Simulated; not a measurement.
# C$_{3}$H$_{6}$FNO: molecular dynamics (part 1 of 5)

System: C$_{3}$H$_{6}$FNO.
Method: RKS PBE/def2-SVP.

It belongs to a series of runs on one base structure; here: dynamics from the highest image of the converged band. Figures and captions count atoms from 1; the log counts them from 0 in places.

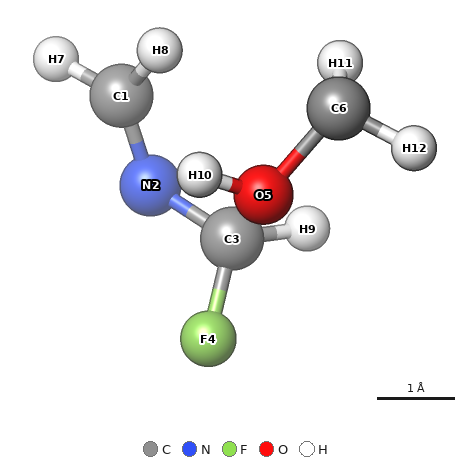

*The input geometry (ball-and-stick view, seen at a tilt; atoms are numbered from 1 in the order of the input).*

### Results in brief

- outcome: finished
- mean temperature over the second half: 94 K
- trajectory: 200 steps, 100 fs
- ensemble: nve
- temperature in the input: 100.0 K
- time step: 0.5 fs
- potential energy (last step): −9439.7563 eV
- mean-field energy (last step): −9439.7563 eV
- largest force (length of the vector) (last step): 0.956 eV/Å
- hardware: 2 threads of Intel Xeon (Sapphire Rapids), 16 GiB of memory available, shared host
- wall time: 4.9 min (CPU time 9.4 min)
- peak memory: 0.16 GiB

So short a trajectory is not equilibrated.

### The input
```yaml
crystal:
  periodic: [false, false, false]
  atoms:
    - { symbol: C, position_ang: [0.0584, -0.782836, 1.629254] }
    - { symbol: "N", position_ang: [-0.673781, -1.258745, 0.687969] }
    - { symbol: C, position_ang: [-0.698844, -0.742432, -0.60246] }
    - { symbol: F, position_ang: [-0.702302, -1.733574, -1.518124] }
    - { symbol: O, position_ang: [0.598885, 0.185883, -0.940342] }
    - { symbol: C, position_ang: [0.673321, 1.659924, -0.655011] }
    - { symbol: H, position_ang: [0.001964, -1.254418, 2.628409] }
    - { symbol: H, position_ang: [0.728008, 0.106276, 1.51829] }
    - { symbol: H, position_ang: [-1.498155, 0.001084, -0.794159] }
    - { symbol: H, position_ang: [1.366051, -0.224454, -0.494531] }
    - { symbol: H, position_ang: [-0.061293, 1.858271, 0.158854] }
    - { symbol: H, position_ang: [0.284747, 2.129822, -1.584244] }
basis:
  gaussian: { orbitals: def2-SVP }
hamiltonian:
  xc: pbe
md:
  timestep: 0.5
  n_steps: 200
  ensemble: nve
  temperature: 100.0
  initial_velocities: maxwell_boltzmann
  seed: 8926
```

Run as:
```bash
dft run input.yaml --threads 2 --pin off --max-ram 3072MiB --backend cpu --events-out ev --progress --plain --runs-dir out
```

### Log
```
Engine: dft, x86_64-unknown-linux-gnu
Functional definition: PBE
  parameter kappa = 0.804
  parameter beta = 0.06672455060314922
  exchange = pbe_x(kappa = kappa, mu = beta*pi^2/3)
  correlation = pbe_c(beta = beta)
1285 factors; their error is unknown
mean field evaluation 1: about -9430.8631 eV, gradient 6.0e1 eV
mean field evaluation 2: about -9397.1916 eV, gradient 1.0e2 eV
mean field evaluation 4: about -9439.2740 eV, gradient 1.3e1 eV
mean field evaluation 8: about -9439.8165 eV, gradient 1.6e0 eV
mean field evaluation 16: about -9439.7509 eV, gradient 7.8e-4 eV
mean field -9439.75091221 eV, -346.9044475306 hartree, gradient 4.9e-5 eV, S^2 0.000000; 1 other end points of the search recorded, 0 dependent functions left out
the calculation of the forces begins
reference -9439.75094123 eV, -346.9044485973 hartree; 24, 24 occupied and 90, 90 virtual orbitals, 1285 factors
md step     0: t =     0.00 fs  T =   100.0 K  F+E_penalty+E_count = -9439.75091221 eV  E_kin = 0.129260 eV  conserved = -9439.62165221 eV  (56 SCF iters)
these checks for a lower state are left out or cut short: starts, cluster_reference, orbital_swaps, neighbouring_geometries, increment
1285 factors; their error is unknown
mean field evaluation 32: about -9439.7482 eV, gradient 2.2e-3 eV
mean field -9439.74821531 eV, -346.9043484215 hartree, gradient 1.7e-5 eV, S^2 0.000000; 0 other end points of the search recorded, 0 dependent functions left out
the calculation of the forces begins
reference -9439.74824438 eV, -346.9043494899 hartree; 24, 24 occupied and 90, 90 virtual orbitals, 1285 factors
md step     1: t =     0.50 fs  T =    97.9 K  F+E_penalty+E_count = -9439.74821531 eV  E_kin = 0.126598 eV  conserved = -9439.62161690 eV  (36 SCF iters)
[... from here on the SCF iterations and repeated set-up lines of each step are left out, up to the last step ...]
md step     2: t =     1.00 fs  T =    92.2 K  F+E_penalty+E_count = -9439.74074030 eV  E_kin = 0.119231 eV  conserved = -9439.62150912 eV  (36 SCF iters)
md step     3: t =     1.50 fs  T =    84.2 K  F+E_penalty+E_count = -9439.73018803 eV  E_kin = 0.108825 eV  conserved = -9439.62136271 eV  (36 SCF iters)
md step     4: t =     2.00 fs  T =    75.5 K  F+E_penalty+E_count = -9439.71885493 eV  E_kin = 0.097628 eV  conserved = -9439.62122662 eV  (36 SCF iters)
md step     5: t =     2.50 fs  T =    67.9 K  F+E_penalty+E_count = -9439.70886954 eV  E_kin = 0.087723 eV  conserved = -9439.62114616 eV  (36 SCF iters)
md step     6: t =     3.00 fs  T =    62.2 K  F+E_penalty+E_count = -9439.70149423 eV  E_kin = 0.080351 eV  conserved = -9439.62114287 eV  (36 SCF iters)
md step     7: t =     3.50 fs  T =    58.5 K  F+E_penalty+E_count = -9439.69679171 eV  E_kin = 0.075585 eV  conserved = -9439.62120642 eV  (36 SCF iters)
md step     8: t =     4.00 fs  T =    56.1 K  F+E_penalty+E_count = -9439.69378343 eV  E_kin = 0.072483 eV  conserved = -9439.62130091 eV  (35 SCF iters)
md step     9: t =     4.50 fs  T =    53.9 K  F+E_penalty+E_count = -9439.69099406 eV  E_kin = 0.069610 eV  conserved = -9439.62138426 eV  (36 SCF iters)
md step    10: t =     5.00 fs  T =    50.8 K  F+E_penalty+E_count = -9439.68710678 eV  E_kin = 0.065682 eV  conserved = -9439.62142481 eV  (35 SCF iters)
md step    11: t =     5.50 fs  T =    46.5 K  F+E_penalty+E_count = -9439.68146363 eV  E_kin = 0.060053 eV  conserved = -9439.62141067 eV  (35 SCF iters)
md step    12: t =     6.00 fs  T =    40.9 K  F+E_penalty+E_count = -9439.67426328 eV  E_kin = 0.052914 eV  conserved = -9439.62134905 eV  (35 SCF iters)
md step    13: t =     6.50 fs  T =    35.0 K  F+E_penalty+E_count = -9439.66645731 eV  E_kin = 0.045197 eV  conserved = -9439.62126007 eV  (35 SCF iters)
md step    14: t =     7.00 fs  T =    29.6 K  F+E_penalty+E_count = -9439.65943691 eV  E_kin = 0.038268 eV  conserved = -9439.62116934 eV  (35 SCF iters)
md step    15: t =     7.50 fs  T =    25.9 K  F+E_penalty+E_count = -9439.65462801 eV  E_kin = 0.033527 eV  conserved = -9439.62110121 eV  (36 SCF iters)
md step    16: t =     8.00 fs  T =    24.8 K  F+E_penalty+E_count = -9439.65310353 eV  E_kin = 0.032030 eV  conserved = -9439.62107345 eV  (35 SCF iters)
md step    17: t =     8.50 fs  T =    26.5 K  F+E_penalty+E_count = -9439.65530162 eV  E_kin = 0.034209 eV  conserved = -9439.62109311 eV  (35 SCF iters)
md step    18: t =     9.00 fs  T =    30.8 K  F+E_penalty+E_count = -9439.66091562 eV  E_kin = 0.039761 eV  conserved = -9439.62115466 eV  (35 SCF iters)
md step    19: t =     9.50 fs  T =    36.9 K  F+E_penalty+E_count = -9439.66898236 eV  E_kin = 0.047741 eV  conserved = -9439.62124184 eV  (35 SCF iters)
md step    20: t =    10.00 fs  T =    43.9 K  F+E_penalty+E_count = -9439.67813742 eV  E_kin = 0.056804 eV  conserved = -9439.62133314 eV  (35 SCF iters)
md step    21: t =    10.50 fs  T =    50.7 K  F+E_penalty+E_count = -9439.68695226 eV  E_kin = 0.065544 eV  conserved = -9439.62140837 eV  (35 SCF iters)
md step    22: t =    11.00 fs  T =    56.3 K  F+E_penalty+E_count = -9439.69425140 eV  E_kin = 0.072798 eV  conserved = -9439.62145333 eV  (35 SCF iters)
md step    23: t =    11.50 fs  T =    60.2 K  F+E_penalty+E_count = -9439.69933731 eV  E_kin = 0.077876 eV  conserved = -9439.62146100 eV  (35 SCF iters)
md step    24: t =    12.00 fs  T =    62.4 K  F+E_penalty+E_count = -9439.70209737 eV  E_kin = 0.080665 eV  conserved = -9439.62143281 eV  (35 SCF iters)
md step    25: t =    12.50 fs  T =    63.1 K  F+E_penalty+E_count = -9439.70298417 eV  E_kin = 0.081606 eV  conserved = -9439.62137781 eV  (35 SCF iters)
md step    26: t =    13.00 fs  T =    63.1 K  F+E_penalty+E_count = -9439.70286566 eV  E_kin = 0.081552 eV  conserved = -9439.62131364 eV  (35 SCF iters)
md step    27: t =    13.50 fs  T =    63.0 K  F+E_penalty+E_count = -9439.70274705 eV  E_kin = 0.081485 eV  conserved = -9439.62126254 eV  (35 SCF iters)
md step    28: t =    14.00 fs  T =    63.6 K  F+E_penalty+E_count = -9439.70342760 eV  E_kin = 0.082184 eV  conserved = -9439.62124313 eV  (35 SCF iters)
md step    29: t =    14.50 fs  T =    64.9 K  F+E_penalty+E_count = -9439.70521521 eV  E_kin = 0.083953 eV  conserved = -9439.62126235 eV  (36 SCF iters)
md step    30: t =    15.00 fs  T =    66.9 K  F+E_penalty+E_count = -9439.70781783 eV  E_kin = 0.086505 eV  conserved = -9439.62131256 eV  (36 SCF iters)
md step    31: t =    15.50 fs  T =    68.9 K  F+E_penalty+E_count = -9439.71045227 eV  E_kin = 0.089075 eV  conserved = -9439.62137677 eV  (58 SCF iters)
md step    32: t =    16.00 fs  T =    70.1 K  F+E_penalty+E_count = -9439.71210481 eV  E_kin = 0.090669 eV  conserved = -9439.62143579 eV  (36 SCF iters)
md step    33: t =    16.50 fs  T =    69.9 K  F+E_penalty+E_count = -9439.71183394 eV  E_kin = 0.090360 eV  conserved = -9439.62147370 eV  (36 SCF iters)
md step    34: t =    17.00 fs  T =    67.7 K  F+E_penalty+E_count = -9439.70902691 eV  E_kin = 0.087547 eV  conserved = -9439.62148035 eV  (36 SCF iters)
md step    35: t =    17.50 fs  T =    63.5 K  F+E_penalty+E_count = -9439.70357049 eV  E_kin = 0.082119 eV  conserved = -9439.62145103 eV  (36 SCF iters)
md step    36: t =    18.00 fs  T =    57.7 K  F+E_penalty+E_count = -9439.69592969 eV  E_kin = 0.074542 eV  conserved = -9439.62138724 eV  (36 SCF iters)
md step    37: t =    18.50 fs  T =    50.9 K  F+E_penalty+E_count = -9439.68712105 eV  E_kin = 0.065822 eV  conserved = -9439.62129863 eV  (36 SCF iters)
md step    38: t =    19.00 fs  T =    44.4 K  F+E_penalty+E_count = -9439.67855134 eV  E_kin = 0.057347 eV  conserved = -9439.62120461 eV  (36 SCF iters)
md step    39: t =    19.50 fs  T =    39.1 K  F+E_penalty+E_count = -9439.67170354 eV  E_kin = 0.050571 eV  conserved = -9439.62113208 eV  (36 SCF iters)
md step    40: t =    20.00 fs  T =    36.1 K  F+E_penalty+E_count = -9439.66771257 eV  E_kin = 0.046605 eV  conserved = -9439.62110716 eV  (36 SCF iters)
md step    41: t =    20.50 fs  T =    35.4 K  F+E_penalty+E_count = -9439.66696165 eV  E_kin = 0.045818 eV  conserved = -9439.62114330 eV  (36 SCF iters)
md step    42: t =    21.00 fs  T =    36.9 K  F+E_penalty+E_count = -9439.66888210 eV  E_kin = 0.047650 eV  conserved = -9439.62123194 eV  (36 SCF iters)
md step    43: t =    21.50 fs  T =    39.3 K  F+E_penalty+E_count = -9439.67209313 eV  E_kin = 0.050750 eV  conserved = -9439.62134290 eV  (36 SCF iters)
md step    44: t =    22.00 fs  T =    41.3 K  F+E_penalty+E_count = -9439.67487421 eV  E_kin = 0.053439 eV  conserved = -9439.62143519 eV  (36 SCF iters)
md step    45: t =    22.50 fs  T =    42.0 K  F+E_penalty+E_count = -9439.67579999 eV  E_kin = 0.054326 eV  conserved = -9439.62147384 eV  (36 SCF iters)
md step    46: t =    23.00 fs  T =    40.9 K  F+E_penalty+E_count = -9439.67428133 eV  E_kin = 0.052837 eV  conserved = -9439.62144409 eV  (36 SCF iters)
md step    47: t =    23.50 fs  T =    38.2 K  F+E_penalty+E_count = -9439.67079232 eV  E_kin = 0.049435 eV  conserved = -9439.62135728 eV  (37 SCF iters)
md step    48: t =    24.00 fs  T =    35.2 K  F+E_penalty+E_count = -9439.66669216 eV  E_kin = 0.045446 eV  conserved = -9439.62124647 eV  (37 SCF iters)
md step    49: t =    24.50 fs  T =    32.9 K  F+E_penalty+E_count = -9439.66371070 eV  E_kin = 0.042557 eV  conserved = -9439.62115369 eV  (37 SCF iters)
md step    50: t =    25.00 fs  T =    32.6 K  F+E_penalty+E_count = -9439.66329654 eV  E_kin = 0.042183 eV  conserved = -9439.62111305 eV  (36 SCF iters)
md step    51: t =    25.50 fs  T =    34.8 K  F+E_penalty+E_count = -9439.66608372 eV  E_kin = 0.044945 eV  conserved = -9439.62113826 eV  (35 SCF iters)
md step    52: t =    26.00 fs  T =    39.0 K  F+E_penalty+E_count = -9439.67167819 eV  E_kin = 0.050460 eV  conserved = -9439.62121796 eV  (36 SCF iters)
md step    53: t =    26.50 fs  T =    44.5 K  F+E_penalty+E_count = -9439.67883252 eV  E_kin = 0.057511 eV  conserved = -9439.62132200 eV  (36 SCF iters)
md step    54: t =    27.00 fs  T =    49.9 K  F+E_penalty+E_count = -9439.68591324 eV  E_kin = 0.064499 eV  conserved = -9439.62141402 eV  (36 SCF iters)
md step    55: t =    27.50 fs  T =    54.2 K  F+E_penalty+E_count = -9439.69146234 eV  E_kin = 0.069996 eV  conserved = -9439.62146637 eV  (36 SCF iters)
md step    56: t =    28.00 fs  T =    56.6 K  F+E_penalty+E_count = -9439.69463556 eV  E_kin = 0.073167 eV  conserved = -9439.62146815 eV  (36 SCF iters)
md step    57: t =    28.50 fs  T =    57.2 K  F+E_penalty+E_count = -9439.69537983 eV  E_kin = 0.073953 eV  conserved = -9439.62142682 eV  (36 SCF iters)
md step    58: t =    29.00 fs  T =    56.4 K  F+E_penalty+E_count = -9439.69432346 eV  E_kin = 0.072961 eV  conserved = -9439.62136244 eV  (36 SCF iters)
md step    59: t =    29.50 fs  T =    55.1 K  F+E_penalty+E_count = -9439.69246684 eV  E_kin = 0.071169 eV  conserved = -9439.62129796 eV  (36 SCF iters)
md step    60: t =    30.00 fs  T =    53.8 K  F+E_penalty+E_count = -9439.69082281 eV  E_kin = 0.069572 eV  conserved = -9439.62125044 eV  (36 SCF iters)
md step    61: t =    30.50 fs  T =    53.3 K  F+E_penalty+E_count = -9439.69014131 eV  E_kin = 0.068913 eV  conserved = -9439.62122831 eV  (36 SCF iters)
md step    62: t =    31.00 fs  T =    53.8 K  F+E_penalty+E_count = -9439.69077237 eV  E_kin = 0.069540 eV  conserved = -9439.62123230 eV  (36 SCF iters)
md step    63: t =    31.50 fs  T =    55.2 K  F+E_penalty+E_count = -9439.69264824 eV  E_kin = 0.071389 eV  conserved = -9439.62125927 eV  (36 SCF iters)
md step    64: t =    32.00 fs  T =    57.3 K  F+E_penalty+E_count = -9439.69533403 eV  E_kin = 0.074030 eV  conserved = -9439.62130374 eV  (59 SCF iters)
md step    65: t =    32.50 fs  T =    59.4 K  F+E_penalty+E_count = -9439.69812266 eV  E_kin = 0.076766 eV  conserved = -9439.62135687 eV  (36 SCF iters)
md step    66: t =    33.00 fs  T =    60.9 K  F+E_penalty+E_count = -9439.70018091 eV  E_kin = 0.078775 eV  conserved = -9439.62140606 eV  (36 SCF iters)
md step    67: t =    33.50 fs  T =    61.4 K  F+E_penalty+E_count = -9439.70074866 eV  E_kin = 0.079312 eV  conserved = -9439.62143714 eV  (36 SCF iters)
md step    68: t =    34.00 fs  T =    60.3 K  F+E_penalty+E_count = -9439.69935626 eV  E_kin = 0.077917 eV  conserved = -9439.62143920 eV  (36 SCF iters)
md step    69: t =    34.50 fs  T =    57.7 K  F+E_penalty+E_count = -9439.69598687 eV  E_kin = 0.074577 eV  conserved = -9439.62140959 eV  (36 SCF iters)
md step    70: t =    35.00 fs  T =    54.0 K  F+E_penalty+E_count = -9439.69110904 eV  E_kin = 0.069752 eV  conserved = -9439.62135699 eV  (36 SCF iters)
md step    71: t =    35.50 fs  T =    49.7 K  F+E_penalty+E_count = -9439.68554635 eV  E_kin = 0.064249 eV  conserved = -9439.62129749 eV  (36 SCF iters)
md step    72: t =    36.00 fs  T =    45.6 K  F+E_penalty+E_count = -9439.68023222 eV  E_kin = 0.058985 eV  conserved = -9439.62124771 eV  (36 SCF iters)
md step    73: t =    36.50 fs  T =    42.3 K  F+E_penalty+E_count = -9439.67595278 eV  E_kin = 0.054734 eV  conserved = -9439.62121838 eV  (37 SCF iters)
md step    74: t =    37.00 fs  T =    40.2 K  F+E_penalty+E_count = -9439.67317747 eV  E_kin = 0.051966 eV  conserved = -9439.62121196 eV  (36 SCF iters)
md step    75: t =    37.50 fs  T =    39.3 K  F+E_penalty+E_count = -9439.67201228 eV  E_kin = 0.050787 eV  conserved = -9439.62122545 eV  (36 SCF iters)
md step    76: t =    38.00 fs  T =    39.4 K  F+E_penalty+E_count = -9439.67223869 eV  E_kin = 0.050984 eV  conserved = -9439.62125432 eV  (36 SCF iters)
md step    77: t =    38.50 fs  T =    40.3 K  F+E_penalty+E_count = -9439.67338558 eV  E_kin = 0.052093 eV  conserved = -9439.62129277 eV  (36 SCF iters)
md step    78: t =    39.00 fs  T =    41.4 K  F+E_penalty+E_count = -9439.67482557 eV  E_kin = 0.053493 eV  conserved = -9439.62133226 eV  (36 SCF iters)
md step    79: t =    39.50 fs  T =    42.2 K  F+E_penalty+E_count = -9439.67591958 eV  E_kin = 0.054559 eV  conserved = -9439.62136038 eV  (37 SCF iters)
md step    80: t =    40.00 fs  T =    42.4 K  F+E_penalty+E_count = -9439.67621599 eV  E_kin = 0.054851 eV  conserved = -9439.62136450 eV  (36 SCF iters)
md step    81: t =    40.50 fs  T =    42.0 K  F+E_penalty+E_count = -9439.67564746 eV  E_kin = 0.054309 eV  conserved = -9439.62133802 eV  (36 SCF iters)
md step    82: t =    41.00 fs  T =    41.3 K  F+E_penalty+E_count = -9439.67463113 eV  E_kin = 0.053346 eV  conserved = -9439.62128510 eV  (36 SCF iters)
md step    83: t =    41.50 fs  T =    40.8 K  F+E_penalty+E_count = -9439.67399969 eV  E_kin = 0.052779 eV  conserved = -9439.62122110 eV  (36 SCF iters)
md step    84: t =    42.00 fs  T =    41.5 K  F+E_penalty+E_count = -9439.67475893 eV  E_kin = 0.053591 eV  conserved = -9439.62116787 eV  (36 SCF iters)
md step    85: t =    42.50 fs  T =    43.8 K  F+E_penalty+E_count = -9439.67774241 eV  E_kin = 0.056596 eV  conserved = -9439.62114676 eV  (36 SCF iters)
md step    86: t =    43.00 fs  T =    48.0 K  F+E_penalty+E_count = -9439.68327864 eV  E_kin = 0.062108 eV  conserved = -9439.62117050 eV  (36 SCF iters)
md step    87: t =    43.50 fs  T =    54.0 K  F+E_penalty+E_count = -9439.69099569 eV  E_kin = 0.069758 eV  conserved = -9439.62123734 eV  (36 SCF iters)
md step    88: t =    44.00 fs  T =    60.7 K  F+E_penalty+E_count = -9439.69985241 eV  E_kin = 0.078523 eV  conserved = -9439.62132985 eV  (36 SCF iters)
md step    89: t =    44.50 fs  T =    67.3 K  F+E_penalty+E_count = -9439.70841333 eV  E_kin = 0.086994 eV  conserved = -9439.62141956 eV  (36 SCF iters)
md step    90: t =    45.00 fs  T =    72.6 K  F+E_penalty+E_count = -9439.71529322 eV  E_kin = 0.093817 eV  conserved = -9439.62147669 eV  (36 SCF iters)
md step    91: t =    45.50 fs  T =    75.9 K  F+E_penalty+E_count = -9439.71961666 eV  E_kin = 0.098134 eV  conserved = -9439.62148224 eV  (36 SCF iters)
md step    92: t =    46.00 fs  T =    77.3 K  F+E_penalty+E_count = -9439.72130819 eV  E_kin = 0.099871 eV  conserved = -9439.62143701 eV  (35 SCF iters)
md step    93: t =    46.50 fs  T =    77.1 K  F+E_penalty+E_count = -9439.72107642 eV  E_kin = 0.099714 eV  conserved = -9439.62136233 eV  (35 SCF iters)
md step    94: t =    47.00 fs  T =    76.4 K  F+E_penalty+E_count = -9439.72008302 eV  E_kin = 0.098792 eV  conserved = -9439.62129099 eV  (35 SCF iters)
md step    95: t =    47.50 fs  T =    76.0 K  F+E_penalty+E_count = -9439.71943907 eV  E_kin = 0.098188 eV  conserved = -9439.62125155 eV  (34 SCF iters)
md step    96: t =    48.00 fs  T =    76.2 K  F+E_penalty+E_count = -9439.71976574 eV  E_kin = 0.098511 eV  conserved = -9439.62125507 eV  (34 SCF iters)
md step    97: t =    48.50 fs  T =    77.2 K  F+E_penalty+E_count = -9439.72101997 eV  E_kin = 0.099728 eV  conserved = -9439.62129203 eV  (58 SCF iters)
md step    98: t =    49.00 fs  T =    78.4 K  F+E_penalty+E_count = -9439.72263450 eV  E_kin = 0.101294 eV  conserved = -9439.62134024 eV  (34 SCF iters)
md step    99: t =    49.50 fs  T =    79.3 K  F+E_penalty+E_count = -9439.72385582 eV  E_kin = 0.102478 eV  conserved = -9439.62137753 eV  (34 SCF iters)
md step   100: t =    50.00 fs  T =    79.5 K  F+E_penalty+E_count = -9439.72408929 eV  E_kin = 0.102698 eV  conserved = -9439.62139133 eV  (34 SCF iters)
md step   101: t =    50.50 fs  T =    78.7 K  F+E_penalty+E_count = -9439.72310469 eV  E_kin = 0.101724 eV  conserved = -9439.62138050 eV  (34 SCF iters)
md step   102: t =    51.00 fs  T =    77.1 K  F+E_penalty+E_count = -9439.72106262 eV  E_kin = 0.099711 eV  conserved = -9439.62135203 eV  (34 SCF iters)
md step   103: t =    51.50 fs  T =    75.1 K  F+E_penalty+E_count = -9439.71840807 eV  E_kin = 0.097092 eV  conserved = -9439.62131613 eV  (34 SCF iters)
md step   104: t =    52.00 fs  T =    73.1 K  F+E_penalty+E_count = -9439.71571041 eV  E_kin = 0.094428 eV  conserved = -9439.62128211 eV  (34 SCF iters)
md step   105: t =    52.50 fs  T =    71.4 K  F+E_penalty+E_count = -9439.71351498 eV  E_kin = 0.092259 eV  conserved = -9439.62125609 eV  (34 SCF iters)
md step   106: t =    53.00 fs  T =    70.4 K  F+E_penalty+E_count = -9439.71224186 eV  E_kin = 0.091001 eV  conserved = -9439.62124093 eV  (34 SCF iters)
md step   107: t =    53.50 fs  T =    70.3 K  F+E_penalty+E_count = -9439.71213761 eV  E_kin = 0.090901 eV  conserved = -9439.62123683 eV  (34 SCF iters)
md step   108: t =    54.00 fs  T =    71.2 K  F+E_penalty+E_count = -9439.71327154 eV  E_kin = 0.092029 eV  conserved = -9439.62124230 eV  (34 SCF iters)
md step   109: t =    54.50 fs  T =    73.0 K  F+E_penalty+E_count = -9439.71556079 eV  E_kin = 0.094306 eV  conserved = -9439.62125519 eV  (33 SCF iters)
md step   110: t =    55.00 fs  T =    75.5 K  F+E_penalty+E_count = -9439.71880549 eV  E_kin = 0.097532 eV  conserved = -9439.62127390 eV  (33 SCF iters)
```
